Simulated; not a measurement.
## 1T-PtSe2 3 layers, AB: dipole of the cell against applied field, fitted and tested on a withheld row

System: 1T-PtSe2 3 layers, AB, 6 Se and 3 Pt in the cell. Cell as run: a = 3.709, b = 3.709, c = 32.362 Å, angles 90.0, 90.0, 120.0°, 9 atoms. From the study “3-layer 1T-PtSe2 (AB) in a perpendicular field”.

Method: plane-wave DFT, PBE-D3(BJ), built-in PAW; response to a field along the normal, atoms held. The program's warnings: xc potential rough in thin density. Semilocal functionals give gaps that are too small, and excitons are not included. Spin-orbit coupling is left out, which matters for the bands of elements this heavy.

Results; the value marked ? is withheld:

| applied field (V/Å) | dipole of the cell (e·Å) |
| --- | --- |
| -0.4 | -0.4090 |
| -0.3 | -0.3064 |
| -0.2 | -0.2040 |
| -0.1 | -0.1018 |
| -0.05 | -0.0508 |
| 0 | 0.0003 |
| 0.05 | 0.0514 |
| 0.1 | 0.1024 |
| 0.2 | ? |
| 0.3 | 0.3071 |
| 0.4 | 0.4097 |

Choose a law, fit it, and give the withheld dipole of the cell (applied field = 0.2 V/Å).

**Law.** In a weak field the induced dipole is proportional to the field, so the points should lie on a straight line whose intercept is the permanent dipole. In symbols, p = c0 + c1 F, with dipole of the cell in e·Å.

**Fit.** Least squares on 10 rows: the means are -0.02 for F and -0.02011 for the value; the sums about the means are Sxx = 0.561 and Sxy = 0.573838. So c1 = Sxy/Sxx = 1.02288 and c0 = -0.02011 − c1 × (-0.02) = 3.4768e-4.

| applied field (V/Å) | computed | fit | computed − fit |
| --- | --- | --- | --- |
| -0.4 | -0.4090 | -0.40880 | -0.00020 |
| -0.3 | -0.3064 | -0.30652 | 0.00012 |
| -0.2 | -0.2040 | -0.20423 | 0.00023 |
| -0.1 | -0.1018 | -0.10194 | 0.00014 |
| -0.05 | -0.0508 | -0.05080 | 0.00000 |
| 0 | 0.0003 | 0.00035 | -0.00005 |
| 0.05 | 0.0514 | 0.05149 | -0.00009 |
| 0.1 | 0.1024 | 0.10264 | -0.00024 |
| 0.3 | 0.3071 | 0.30721 | -0.00011 |
| 0.4 | 0.4097 | 0.40950 | 0.00020 |

The slope, 1.02 e Å²/V, is the response of the cell; times 14.40 eV Å it is a polarisability volume α of 14.7 Å³. Over the cell's area of 11.91 Å², 4πα/A = 15.5 Å, which in a slab model is d (1 − 1/ε).

**Prediction.** At applied field = 0.2 V/Å the law predicts 0.20492 e·Å. The computed value is 0.2047 e·Å, 0.00022 below the prediction (0.1 % of it). The row lies between fitted rows, so this is an interpolation. The miss is 1.4 times the rms residual of the fit, 0.00016.

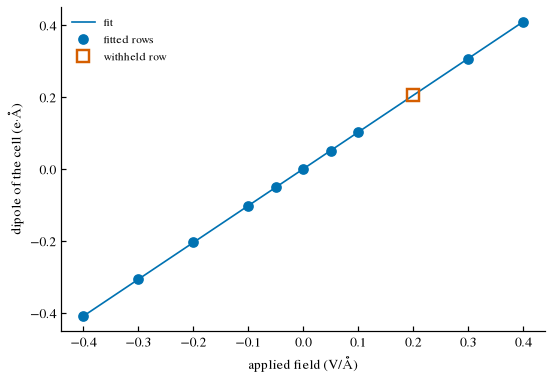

The rows, the fitted law and the withheld row.

Wall times in the study that this comes from, which may hold more runs than are used here (PBE-D3(BJ), PtSe2, 9 atoms, k-mesh 12×12×1, cutoff 420 eV), all on 4 threads of Arm Neoverse V1, shared host:

| run | runs | wall time |
| --- | --- | --- |
| SCF, bands and DOS | 1 | 60 s |
| SCF and bands | 10 | 60 to 62 s each |

[Hosts, paths, dates, database ids (printed as entryN), source tags and the programs' standing remarks are cut or masked in the printed files.]

[Maps of the electrostatic potential energy from the program leave out the sawtooth potential of an applied field or a dipole correction, so their vacuum need not be flat; planar profiles and work functions include it.]
